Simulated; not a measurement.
RbLuS2: geometry relaxation

- system: RbLuS2 (R-3m, 4 atoms in the cell)
- method: DFT LDA, scalar-relativistic, plane waves, PAW, no spin polarisation

It belongs to a series of runs on one base structure; here: volume 24.283 Å³/atom. Figures and captions count atoms from 1; the log counts them from 0 in places.

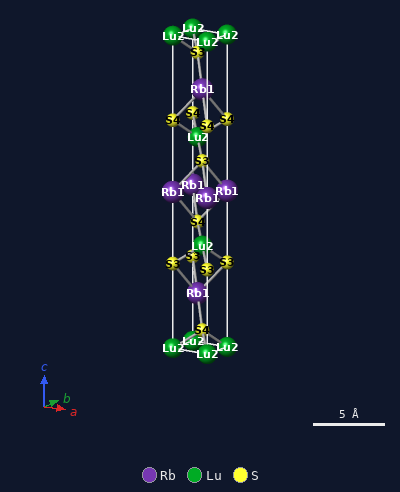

Figure 1. The structure as given in the input (ball-and-stick view of the cell 3 times as large as that of the calculation, set on its symmetry axes, seen slightly off an axis; atoms are numbered from 1 in the order of the input). Near neighbours in the crystal (not all of them lie inside the picture): Rb has 6 S at 3.23 Å; Lu has 6 S at 2.64 Å; S has 3 Lu at 2.64 Å and 3 Rb at 3.23 Å.

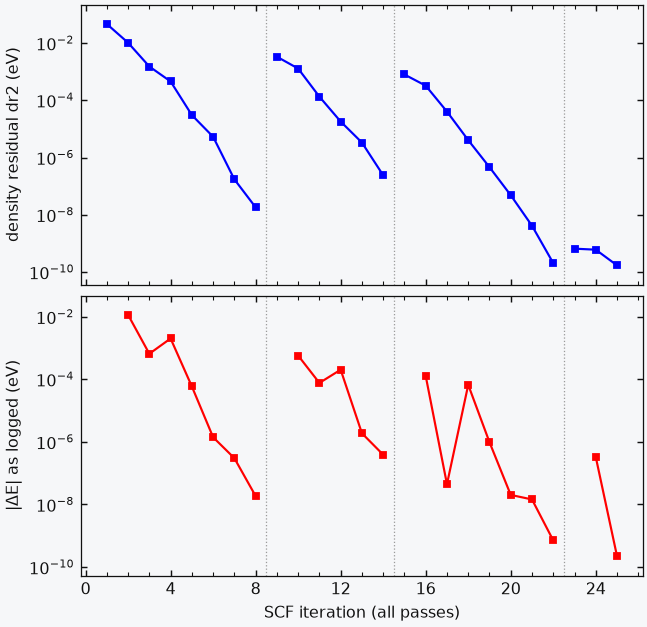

Figure 2. Convergence of the self-consistent field: density residual dr2 and size of the energy change against the SCF iteration. The dotted lines part the SCF passes of the relaxation: geometry steps, rejected trials and re-solves on a re-selected basis. The passes take 8, 6, 8 and 3 iterations.

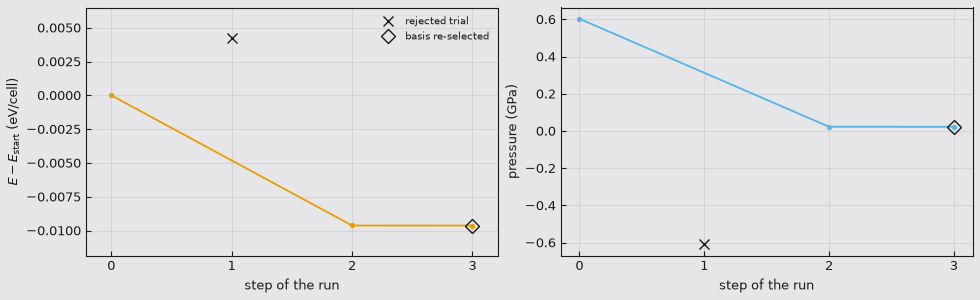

Figure 3. Progress of the relaxation, step by step (the first geometry is step 0 here and step 1 in the log).

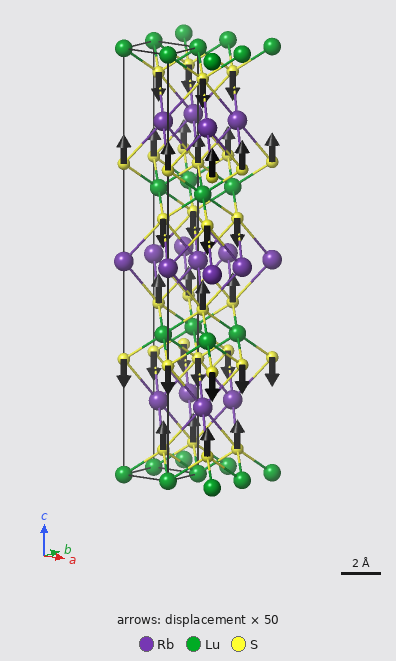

Figure 4. The starting structure with the displacements as black arrows, magnified 50 times (ball-and-stick view of the cell 3 times as large as that of the calculation, set on its symmetry axes, repeated 2 × 2 × 1, seen slightly off an axis). After 2 geometry steps the energy has fallen by 9.6 meV per cell of the calculation. Largest force component: 0.31 eV/Å at the start, 0.0016 eV/Å at the end. The pressure goes from 0.60 to 0.02 GPa. The line search rejected the trial step at point 1 (counted from 0) and went back. The largest moves relative to the cell, 0.031 Å, are those of S3 and S4. Lu and Rb stay in place. The drawn cell changes at constant volume: a = b stay at 3.883 Å, c 22.322 → 22.314 Å (0.0 %). Among the contacts that change: Rb1–S3 3.227 → 3.204 Å, Lu2–S3 2.643 → 2.659 Å. The space group stays R-3m (No. 166). A last SCF at the same geometry on a re-selected plane-wave basis shifts the energy by next to nothing (0.0 meV per cell of the calculation). (Atoms are counted from 1 in the order of the input.)

The input and output of the run follow.

The input:
```yaml
crystal:
  lattice:
    - [1.9412511522, 1.1207818754, 7.4407309015]
    - [-1.9412511522, 1.1207818754, 7.4407309015]
    - [0.0, -2.2415637504, 7.4407309015]
  atoms:
    - { symbol: Rb, position: [0.5, 0.5, 0.5] }
    - { symbol: Lu, position: [0.0, 0.0, 0.0] }
    - { symbol: S, position: [0.2706418883, 0.2706418883, 0.2706418883] }
    - { symbol: S, position: [0.7293581117, 0.7293581117, 0.7293581117] }
basis:
  ecutwfc: 420
  ecutrho_ratio: 4
kpoints:
  mp_grid: { grid: [8, 8, 8] }
hamiltonian:
  xc: lda
scf:
  occupations: { method: gaussian, width: 0.05 }
output:
  forces: true
  stress: true
  eigenvalues: true
relax:
  f_tol: 0.04
  max_steps: 40
  cell: { stress_tol: 0.4, fix: [volume] }
```

Command:
```bash
dft run input.yaml --threads 4 --pin off --max-ram 6144MiB --backend cpu --events-out ev --progress --plain --runs-dir out
```

What the program printed:
```
basis.fft_grid_basis auto: the FFT boxes are laid along the combinations [[1, 0, -1], [0, 1, -1], [0, 0, 1]] of the cell's own vectors, 3.883, 3.883 and 7.771 Å long. The dense box has 27×27×54 points. Along the cell's own vectors, as sized, it would have 54×54×54, 4.00 times as many. Of the 12 symmetry operations that the crystal satisfies within crystal.symmetry.tolerance (time reversal apart; of a slab, those that keep its plane) the dense box along the cell's own vectors carries 12, and the one as laid loses 8 of those. basis.fft_grid_basis: typed keeps the cell's own vectors: state it where this run's energies or levels are differenced outside the engine with another run's, or held beside a run that keeps those vectors.
Engine: dft, aarch64-unknown-linux-gnu
Pseudopotentials: kind: paw
Pseudopotential: Rb, paw, valence charge 9, recommended cutoff 420 eV (normal), Rb.paw
Pseudopotential: Lu, paw, valence charge 25, recommended cutoff 420 eV (normal), Lu.paw
Pseudopotential: S, paw, valence charge 6, recommended cutoff 420 eV (normal), S.paw
Functional definition: SPW92
  exchange = slater_x
  correlation = pw_c
Crystal: 4 atoms, lattice volume = 97.134 Å³
Basis set: ecut = 420 eV, 1927 PW (Γ), FFT grids on a1−a3, a2−a3, a3
Bands: 28, of which v1, the nominal top of the filled ones, is band 23 counted from 1 (22 counted from 0)
Symmetry: 12 space group operations
Space group: R-3m (ITA 166), of the structure as read, at distance tolerance 4.6e-5 Å
k-points: 65 of 512
Non-local potential: Rb, projectors of the file, l = 0: 3, l = 1: 2, l = 2: 2
Non-local potential: Lu, projectors of the file, l = 0: 3, l = 1: 2, l = 2: 2, l = 3: 3
Non-local potential: S, projectors of the file, l = 0: 2, l = 1: 2, l = 2: 2
PAW form: soft (Blöchl's): semilocal exchange-correlation on the pseudo side does not see the compensation charge
PAW frozen core: Rb, regenerated for the run's functional, and the local potential with it (the file was generated under x = pbe(κ = 0.804, μ = 0.2195149727645171), c = pbe(β = 0.06672455060314922))
PAW frozen core: Lu, regenerated for the run's functional, and the local potential with it (the file was generated under x = pbe(κ = 0.804, μ = 0.2195149727645171), c = pbe(β = 0.06672455060314922))
PAW frozen core: S, regenerated for the run's functional, and the local potential with it (the file was generated under x = pbe(κ = 0.804, μ = 0.2195149727645171), c = pbe(β = 0.06672455060314922))
PAW one-centre angular grid: Rb, 110 points (default); XC on 64 Gauss nodes
PAW one-centre angular grid: Lu, 590 points (default); XC on 64 Gauss nodes
PAW one-centre angular grid: S, 110 points (default); XC on 64 Gauss nodes
Initial density: superposition of atomic densities (neutral atoms: chi_scale 0, normalization atom), corrected by the library's trained network
Initial wavefunctions: pseudopotential atomic-orbital guess
Functional: x = slater, c = lda
SCF iter   1: F=—  HF=-19410.404829 eV  |F-HF|=—  |Δ(HF+E_count)|=         —  Δρ=6.15e-3  dr2=4.65e-2  ethr=1.77e-3  ⟨swp⟩=7.7  Hψ=10052  notcnv=0
preconditioner: auto → Resta (q_TF=auto, 2.409 Å⁻¹)  ε∞=6.6  [insulator: Δε(μ)=1.777 eV  Ē_g=9.544 eV  σ=0.050 eV  W_gap=1.00  n_scr=28 (ndim 8)  ℏωp=22.6 eV  f_vac=0.043  D(μ)=0.00/eV (n_scr^D=0)  ε∞_Penn≈6.6]
SCF iter   2: F=—  HF=-19410.393360 eV  |F-HF|=—  |Δ(HF+E_count)|=   1.15e-2  Δρ=3.27e-3  dr2=1.03e-2  ethr=1.01e-4  ⟨swp⟩=3.0  Hψ=4281  notcnv=0  defer=57
SCF iter   3: F=—  HF=-19410.392705 eV  |F-HF|=—  |Δ(HF+E_count)|=   6.55e-4  Δρ=1.40e-3  dr2=1.52e-3  ethr=2.24e-5  ⟨swp⟩=2.6  Hψ=3728  notcnv=0  defer=59
SCF iter   4: F=—  HF=-19410.390689 eV  |F-HF|=—  |Δ(HF+E_count)|=   2.02e-3  Δρ=6.57e-4  dr2=4.57e-4  ethr=3.31e-6  ⟨swp⟩=2.9  Hψ=4172  notcnv=0  defer=58
SCF iter   5: F=—  HF=-19410.390630 eV  |F-HF|=—  |Δ(HF+E_count)|=   5.92e-5  Δρ=1.16e-4  dr2=3.05e-5  ethr=9.93e-7  ⟨swp⟩=2.4  Hψ=3692  notcnv=0  defer=64
SCF iter   6: F=—  HF=-19410.390629 eV  |F-HF|=—  |Δ(HF+E_count)|=   1.41e-6  Δρ=5.18e-5  dr2=5.32e-6  ethr=6.63e-8  ⟨swp⟩=2.0  Hψ=2669  notcnv=0  defer=64
SCF iter   7: F=—  HF=-19410.390629 eV  |F-HF|=—  |Δ(HF+E_count)|=   3.02e-7  Δρ=1.04e-5  dr2=1.73e-7  ethr=1.16e-8  ⟨swp⟩=2.2  Hψ=3233  notcnv=0  defer=64
SCF iter   8: F=-19410.390629 eV  HF=-19410.390629 eV  |F-HF|=2.07e-8  |Δ(HF+E_count)|=   1.86e-8  Δρ=3.77e-6  dr2=1.82e-8  ethr=2.17e-10  ⟨swp⟩=13.9  Hψ=13442  notcnv=0
SCF 1 converged in 8 iterations: F = -19410.390629 eV  dr2 = 1.82e-8
  greatest PAW one-centre occupation: 0.998 electrons in one spin orbital (limit 2), on the Lu atom at site 1 (counted from 0), in its partial waves of l = 0
relax step   1: F+E_penalty+E_count = -19410.39062887 eV  Δ(F+E_penalty+E_count) = +0.000e0 eV  max|allowed force component| = 3.082e-1 eV/Å  Δτ_max = 0.0000 Å  P = +0.603 GPa  Ω = 97.134 Å³  fix = [volume]  reactions: volume +0.603 GPa  (8 SCF iters, dr2 threshold 1.00e-7 eV, accepted)
Basis set: ecut = 420 eV, 1915 PW (Γ), FFT grids on a1−a3, a2−a3, a3
Initial density: handed on by an earlier stage of this run
Initial wavefunctions: those handed on with the density
iter 1 solved again at ethr=7.52e-6 eV; its pass at ethr=3.10e-3 eV (dr2=3.46e-3 eV) is discarded
SCF iter   1: F=—  HF=-19410.387216 eV  |F-HF|=—  |Δ(HF+E_count)|=         —  Δρ=1.58e-3  dr2=3.34e-3  ethr=7.52e-6  ⟨swp⟩=2.9  Hψ=12997  notcnv=0
preconditioner: auto → Resta (q_TF=auto, 2.409 Å⁻¹)  ε∞=6.6  [insulator: Δε(μ)=1.816 eV  Ē_g=9.574 eV  σ=0.050 eV  W_gap=1.00  n_scr=28 (ndim 8)  ℏωp=22.6 eV  f_vac=0.030  D(μ)=0.00/eV (n_scr^D=0)  ε∞_Penn≈6.6]
SCF iter   2: F=—  HF=-19410.386642 eV  |F-HF|=—  |Δ(HF+E_count)|=   5.74e-4  Δρ=9.32e-4  dr2=1.29e-3  ethr=7.27e-6  ⟨swp⟩=1.3  Hψ=1851  notcnv=0
SCF iter   3: F=—  HF=-19410.386565 eV  |F-HF|=—  |Δ(HF+E_count)|=   7.67e-5  Δρ=4.10e-4  dr2=1.34e-4  ethr=2.80e-6  ⟨swp⟩=2.4  Hψ=3651  notcnv=0
SCF iter   4: F=—  HF=-19410.386362 eV  |F-HF|=—  |Δ(HF+E_count)|=   2.03e-4  Δρ=1.39e-4  dr2=1.81e-5  ethr=2.92e-7  ⟨swp⟩=3.0  Hψ=4259  notcnv=0
SCF iter   5: F=—  HF=-19410.386360 eV  |F-HF|=—  |Δ(HF+E_count)|=   1.89e-6  Δρ=4.13e-5  dr2=3.34e-6  ethr=3.94e-8  ⟨swp⟩=2.3  Hψ=3203  notcnv=0
SCF iter   6: F=-19410.386359 eV  HF=-19410.386359 eV  |F-HF|=1.74e-7  |Δ(HF+E_count)|=   3.89e-7  Δρ=1.49e-5  dr2=2.40e-7  ethr=8.70e-10  ⟨swp⟩=8.6  Hψ=13883  notcnv=0
SCF 2 converged in 6 iterations: F = -19410.386359 eV  dr2 = 2.40e-7
relax step   2: F+E_penalty+E_count = -19410.38635928 eV  Δ(F+E_penalty+E_count) = +4.270e-3 eV  max|allowed force component| = 3.526e-1 eV/Å  Δτ_max = 0.0664 Å  P = -0.609 GPa  Ω = 97.134 Å³  energy of the carried Pulay correction = -2.019e-18 eV  fix = [volume]  (6 SCF iters, dr2 threshold 4.00e-7 eV, rejected (line search))
iter 1 solved again at ethr=1.97e-6 eV; its pass at ethr=3.10e-3 eV (dr2=9.06e-4 eV) is discarded
SCF iter   1: F=—  HF=-19410.400452 eV  |F-HF|=—  |Δ(HF+E_count)|=         —  Δρ=8.95e-4  dr2=7.99e-4  ethr=1.97e-6  ⟨swp⟩=3.4  Hψ=12990  notcnv=0
preconditioner: auto → Resta (q_TF=auto, 2.409 Å⁻¹)  ε∞=6.6  [insulator: Δε(μ)=1.864 eV  Ē_g=9.559 eV  σ=0.050 eV  W_gap=1.00  n_scr=28 (ndim 8)  ℏωp=22.6 eV  f_vac=0.032  D(μ)=0.00/eV (n_scr^D=0)  ε∞_Penn≈6.6]
SCF iter   2: F=—  HF=-19410.400324 eV  |F-HF|=—  |Δ(HF+E_count)|=   1.28e-4  Δρ=5.31e-4  dr2=3.25e-4  ethr=1.74e-6  ⟨swp⟩=1.0  Hψ=1837  notcnv=0
SCF iter   3: F=—  HF=-19410.400324 eV  |F-HF|=—  |Δ(HF+E_count)|=   4.45e-8  Δρ=2.32e-4  dr2=4.04e-5  ethr=7.06e-7  ⟨swp⟩=2.1  Hψ=3275  notcnv=0
SCF iter   4: F=—  HF=-19410.400257 eV  |F-HF|=—  |Δ(HF+E_count)|=   6.67e-5  Δρ=7.23e-5  dr2=4.06e-6  ethr=8.79e-8  ⟨swp⟩=3.0  Hψ=4219  notcnv=0
SCF iter   5: F=—  HF=-19410.400258 eV  |F-HF|=—  |Δ(HF+E_count)|=   9.80e-7  Δρ=1.84e-5  dr2=4.61e-7  ethr=8.82e-9  ⟨swp⟩=2.4  Hψ=3335  notcnv=0
SCF iter   6: F=—  HF=-19410.400258 eV  |F-HF|=—  |Δ(HF+E_count)|=   2.02e-8  Δρ=7.77e-6  dr2=4.82e-8  ethr=1.00e-9  ⟨swp⟩=2.4  Hψ=3236  notcnv=0
SCF iter   7: F=—  HF=-19410.400258 eV  |F-HF|=—  |Δ(HF+E_count)|=   1.45e-8  Δρ=1.69e-6  dr2=4.13e-9  ethr=1.05e-10  ⟨swp⟩=2.2  Hψ=3245  notcnv=0
SCF iter   8: F=-19410.400258 eV  HF=-19410.400258 eV  |F-HF|=1.71e-10  |Δ(HF+E_count)|=  7.09e-10  Δρ=3.94e-7  dr2=2.04e-10  ethr=5.57e-12  ⟨swp⟩=8.2  Hψ=11201  notcnv=0
SCF 3 converged in 8 iterations: F = -19410.400258 eV  dr2 = 2.04e-10
relax step   3: F+E_penalty+E_count = -19410.40025785 eV  Δ(F+E_penalty+E_count) = -9.629e-3 eV  max|allowed force component| = 1.647e-3 eV/Å  Δτ_max = 0.0312 Å  P = +0.022 GPa  Ω = 97.134 Å³  energy of the carried Pulay correction = +1.211e-17 eV  fix = [volume]  reactions: volume +0.022 GPa  (8 SCF iters, accepted)
Initial wavefunctions: pseudopotential atomic-orbital guess (no wavefunctions were taken with the density)
iter 1 solved again at ethr=5.87e-8 eV; its pass at ethr=3.10e-3 eV (dr2=2.70e-5 eV) is discarded
SCF iter   1: F=—  HF=-19410.400258 eV  |F-HF|=—  |Δ(HF+E_count)|=         —  Δρ=9.41e-7  dr2=6.53e-10  ethr=5.87e-8  ⟨swp⟩=5.7  Hψ=18713  notcnv=0
eigensolver tolerance schedule: the retry pair's looser diagonalisation over-reported the residual by 41355.94 of it (diagonalisation noise at 3.61 of the residual, at the tolerance the schedule requests for it); recorded, not acted on — ethr = c·dr2/N_el stays at c = 1.0e-1
preconditioner: auto → Resta (q_TF=auto, 2.409 Å⁻¹)  ε∞=6.6  [insulator: Δε(μ)=1.866 eV  Ē_g=9.559 eV  σ=0.050 eV  W_gap=1.00  n_scr=28 (ndim 8)  ℏωp=22.6 eV  f_vac=0.032  D(μ)=0.00/eV (n_scr^D=0)  ε∞_Penn≈6.6]
SCF iter   2: F=—  HF=-19410.400259 eV  |F-HF|=—  |Δ(HF+E_count)|=   3.28e-7  Δρ=8.86e-7  dr2=6.02e-10  ethr=1.42e-12  ⟨swp⟩=12.7  Hψ=16193  notcnv=0
SCF iter   3: F=-19410.400259 eV  HF=-19410.400259 eV  |F-HF|=3.27e-11  |Δ(HF+E_count)|=  2.22e-10  Δρ=4.56e-7  dr2=1.70e-10  ethr=1.31e-12  ⟨swp⟩=3.4  Hψ=8943  notcnv=0
SCF 4 converged in 3 iterations: F = -19410.400259 eV  dr2 = 1.70e-10
relax step   4: F+E_penalty+E_count = -19410.40025857 eV  Δ(F+E_penalty+E_count) = -7.113e-7 eV  max|allowed force component| = 1.646e-3 eV/Å  Δτ_max = 0.0000 Å  P = +0.022 GPa  Ω = 97.134 Å³  fix = [volume]  reactions: volume +0.022 GPa  stress off target by 1.42e-2 GPa on what of the cell is left free  SCF on the basis re-selected at this cell (its energy is not comparable with the rows above)  (3 SCF iters)
basis re-selected at this cell: Δ(F+E_penalty+E_count) = -7.113e-7 eV, ΔP = -0.000 GPa vs the last step (what re-selecting the basis moved, of the pressure what is left beyond the Pulay correction that the steps carried, after the strain that the cell walked since its last selection, with what the two solves' SCF thresholds leave and, on support functions, any second-order correction that the steps lacked; it is no measure of the basis error at this ecutwfc). This SCF's stress stands 1.42e-2 GPa from its target on what of the cell is left free (relax.cell.stress_tol is 4.00e-1 GPa) and its largest allowed force component is 1.65e-3 eV/Å (relax.f_tol is 4.00e-2 eV/Å): within both
SCF converged after 3 iterations
Free energy (F): -19410.400259 eV
Harris-Foulkes:  -19410.400259 eV  (|F-HF|=3.27e-11)
Internal energy: -19410.400259 eV  (E = F + TS)
E sigma→0 (E₀):  -19410.400259 eV
Fermi energy:    8.734204 eV
--- Per-component energies (eV) ---
  E_band       = -135.116231
  E_kinetic    = 831.951040
  E_local      = -9668.879267  (includes V_loc(G=0)·N_el)
  E_nonlocal   = 823.562049
  E_hartree    = 4079.189701
  E_xc         = -541.714388
  E_vxc        = -574.614589  (∫ρ·V_xc dr)
  E_paw        = -10797.441614  (= ΣΔE_a)
  E_vpaw       = 294.486061  (= ΣTr[D̂ρ^β])
  E_aug_tail   = 0.000028  (compensation charges beyond the density's cutoff)
  E_ewald      = -4139.964097
  E_core_change = 2.896289  (= ΣΔE_core)
  E_smearing   = -0.000000  (= −TS)
  E_closure    = -0.000000  (closes the sum)
  Σ components = -19410.400259   (vs F -19410.400259, Δ=0.00e0)
--- Forces (eV/Å), atoms counted from 1 ---
  atom   1  Rb    -0.00000000     0.00000000    -0.00000000
  atom   2  Lu     0.00000000     0.00000000    -0.00000000
  atom   3  S      0.00000000    -0.00000000    -0.00164560
  atom   4  S      0.00000000     0.00000000     0.00164560
  max |Σ_I F_I| component: 6.51e-19 eV/Å
--- Stress (GPa, compression-positive) ---
        0.015001       0.000000       0.000000
        0.000000       0.015001       0.000000
        0.000000       0.000000       0.036336
  P = ⅓ Tr σ = 0.0221 GPa (0.221 kbar)
--- Band table (eV; the first three rows and the last of 65) ---
  k-point 0: bands = ["-47.0565", "-18.1485", "-17.8362", "-17.7183", "-17.7183", "-4.1853", "-3.7395", "-1.9666", "-1.9666", "-1.5620", "4.0748", "4.0748", "4.0928", "4.1274", "4.1498", "4.1498", "4.1813", "4.2109", "5.8839", "5.8839", "7.5021", "7.8016", "7.8016", "10.7542", "11.3065", "11.3065", "11.4401", "13.2829"]
  k-point 1: bands = ["-47.0559", "-18.1362", "-17.8309", "-17.7432", "-17.7236", "-4.0838", "-3.6810", "-2.0797", "-1.9964", "-1.6346", "4.0664", "4.0808", "4.0982", "4.1201", "4.1288", "4.1489", "4.1705", "4.4565", "5.7118", "5.9514", "7.0087", "7.4819", "7.5663", "10.9898", "11.2188", "11.6890", "12.1076", "12.9091"]
  k-point 2: bands = ["-47.0544", "-18.1062", "-17.8190", "-17.8015", "-17.7365", "-3.8328", "-3.5656", "-2.2908", "-2.0672", "-1.7966", "4.0512", "4.0942", "4.0979", "4.1231", "4.1340", "4.1476", "4.1501", "4.8256", "5.3781", "5.9397", "6.0886", "7.1433", "7.2775", "10.6265", "11.9325", "12.4355", "12.6010", "13.3820"]
  k-point 64: bands = ["-47.0565", "-18.1511", "-17.8333", "-17.7183", "-17.7183", "-4.4832", "-3.1557", "-1.9668", "-1.9668", "-1.9316", "4.0547", "4.0735", "4.0735", "4.1262", "4.1496", "4.1496", "4.1813", "4.8053", "5.9340", "5.9340", "6.5349", "7.6774", "7.6774", "11.3868", "11.3868", "11.4351", "11.6414", "13.1934"]
--- Relaxed structure (3 steps of the walk, 2 accepted, 1 SCFs on fresh bases) ---
  F+E_penalty+E_count = -19410.40025857 eV   max|allowed force component| = 1.646e-3 eV/Å   (the final SCF, on the basis selected at the relaxed cell)
  cell:  # Å, volume = 97.1336 Å³
    - [1.9415894151068207, 1.120977171534294, 7.438138485061882]
    - [-1.9415894151068207, 1.120977171534294, 7.438138485061882]
    - [0.0, -2.2419543428686577, 7.438138485092012]
  atoms:
    - { symbol: Rb, position: [0.5, 0.5, 0.49999999999999994] }
    - { symbol: Lu, position: [1.380707064843155e-35, -6.861836856383519e-36, 1.6826369995165477e-36] }
    - { symbol: S, position: [0.2692460718232207, 0.2692460718232207, 0.2692460718232207] }
    - { symbol: S, position: [0.7307539281767795, 0.7307539281767795, 0.7307539281767794] }
```

Trajectory as extended XYZ (Å, eV, eV/Å), 4 frames, from step=1 to step=4:
```
4
Lattice="1.9413 1.1208 7.4407 -1.9413 1.1208 7.4407 0.0000 -2.2416 7.4407" Properties=species:S:1:pos:R:3:forces:R:3 step=1 energy=-19410.39063 pressure_GPa=0.60
Rb    0.0000    0.0000   11.1611    0.0000   0.0000   0.0000
Lu    0.0000    0.0000    0.0000    0.0000   0.0000   0.0000
S     0.0000    0.0000    6.0413    0.0000   0.0000  -0.3082
S     0.0000    0.0000   16.2809    0.0000   0.0000   0.3082
4
Lattice="1.9354 1.1174 7.4855 -1.9354 1.1174 7.4855 0.0000 -2.2349 7.4855" Properties=species:S:1:pos:R:3:forces:R:3 step=2 energy=-19410.38636 pressure_GPa=-0.61 accepted=F
Rb    0.0000    0.0000   11.2282    0.0000   0.0000   0.0000
Lu    0.0000    0.0000    0.0000    0.0000   0.0000   0.0000
S     0.0000    0.0000    6.0108    0.0000   0.0000   0.3526
S     0.0000    0.0000   16.4456    0.0000   0.0000  -0.3526
4
Lattice="1.9416 1.1210 7.4381 -1.9416 1.1210 7.4381 0.0000 -2.2420 7.4381" Properties=species:S:1:pos:R:3:forces:R:3 step=3 energy=-19410.40026 pressure_GPa=0.02
Rb    0.0000    0.0000   11.1572    0.0000   0.0000   0.0000
Lu    0.0000    0.0000    0.0000    0.0000   0.0000   0.0000
S     0.0000    0.0000    6.0081    0.0000   0.0000  -0.0016
S     0.0000    0.0000   16.3063    0.0000   0.0000   0.0016
4
Lattice="1.9416 1.1210 7.4381 -1.9416 1.1210 7.4381 0.0000 -2.2420 7.4381" Properties=species:S:1:pos:R:3:forces:R:3 step=4 energy=-19410.40026 pressure_GPa=0.02
Rb    0.0000    0.0000   11.1572    0.0000   0.0000   0.0000
Lu    0.0000    0.0000    0.0000    0.0000   0.0000   0.0000
S     0.0000    0.0000    6.0081    0.0000   0.0000  -0.0016
S     0.0000    0.0000   16.3063    0.0000   0.0000   0.0016
```

Summary:

```tsv
quantity	value
outcome	converged
space group (tolerance 0.01 Å)	R-3m (166)
electrons treated	46
free energy	−19410.4003 eV
Fermi energy	8.734 eV
gap on the k-point mesh	1.87 eV
pressure	0.02 GPa
final volume	97.13 Å³
largest force (length of the vector) at the end	0.002 eV/Å
final cell	a = 7.769 Å, b = 7.769 Å, c = 7.769 Å, α = 28.95°, β = 28.95°, γ = 28.95°
hardware	4 threads of Arm Neoverse N1, 24 GiB of memory available, shared host
wall time	22 s (CPU time 84 s)
peak memory	0.51 GiB
```
